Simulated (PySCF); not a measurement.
C$_{5}$H$_{7}$ClN$_{2}$Si

The calculation's input:

```
{"job": {"kind": "uv", "xc": "CAM-B3LYP", "basis": "def2-SVPD", "nstates": 8, "ntriplets": 3}, "charge": 0, "multiplicity": 1}
N      2.416396     2.057737    -0.915477
C      2.096397     0.997880    -0.638331
C      1.666219    -0.342701    -0.291681
C      2.116545    -0.646269     1.053914
N      2.464526    -0.876537     2.115731
C      0.127394    -0.443993    -0.403130
Cl    -0.326876    -2.163804    -0.152287
C     -0.604265     0.437027     0.584671
Si    -2.498139     0.166822     0.554174
H      2.138867    -1.053336    -0.983728
H     -0.166887    -0.202668    -1.428525
H     -0.224467     0.248503     1.590598
H     -0.368531     1.476688     0.346827
H     -2.906231     0.048998    -0.846638
H     -2.835946    -1.040095     1.301263
H     -3.102601     1.344693     1.171142
```

Run with:

```sh
OMP_NUM_THREADS=1 python probes_run.py task.json out
```

Geometry: GFN2-xTB.

These are results of PySCF, CAM-B3LYP/def2-SVPD, SCF density, gas phase, not measurements.

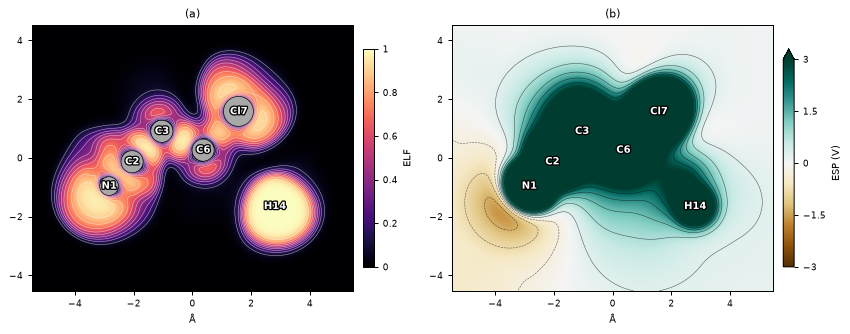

Figure 1. (a) ELF; (b) electrostatic potential on the plane of atoms C2, C3 and C6. Grey discs cover the atomic cores in the ELF map.

### Read the bonding off the picture.

- The plane passes through N, C, Cl and H nuclei.
- C–N (1.14 Å): the ELF peaks at about 0.90 between the atoms; a multiple bond.
- C–C (1.45 Å): the ELF peaks at about 0.95 between the atoms, as expected for a covalent bond.
- C–Cl (1.80 Å): the ELF peaks at about 0.90 between the atoms: localised, covalent bonding.
- The ELF also peaks beside N1 and Cl7, away from the bonds: lone-pair regions.
- In this plane, outside the dense part of the molecule, the potential is most negative (−1.6 V) near N1.

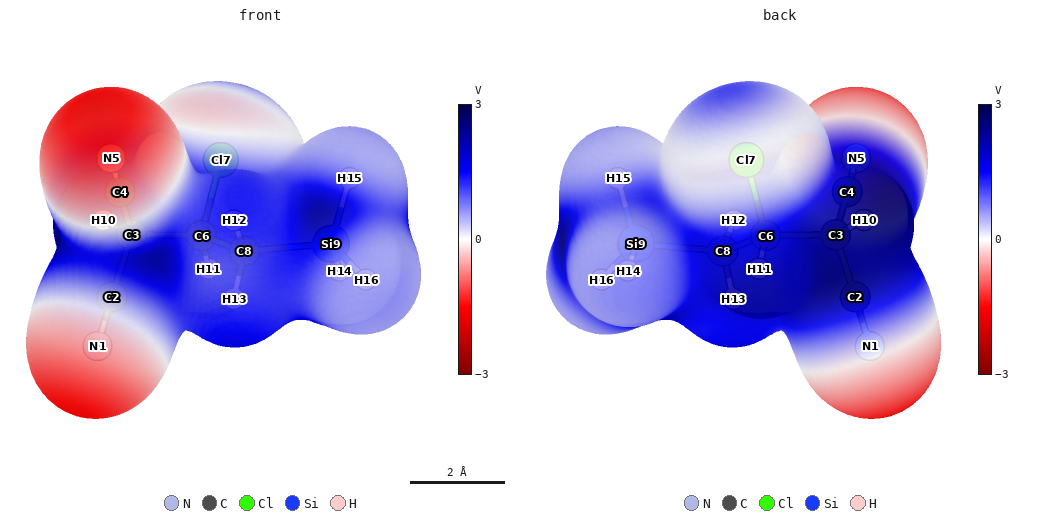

Figure 2. The molecular electrostatic potential painted on the density surface at 0.004 e/bohr³, seen from the front and from behind; the colour scale runs from red (negative) to blue (positive).

### Describe the electrostatic potential map.

The most negative region (about −1.6 V, or −37 kcal/mol for a unit charge) lies over N5, the most positive (about +2.7 V, or +62 kcal/mol for a unit charge) over C3 and H10. Cl7 shows a σ-hole: about +1.1 V, or +25 kcal/mol for a unit charge at the tip opposite its bond, against about +0.2 V on its flanks. N5 is a likely acceptor of a hydrogen bond.

### How polar is the molecule by this calculation?

Its dipole moment is 3.23 D.

Timing: the TDDFT CAM-B3LYP/def2-SVPD run behind this (16 atoms in its input) needed 2.7 min on one thread of Arm Neoverse N1, with a peak memory of 1.2 GiB. The host was shared with other jobs, which can slow a run.
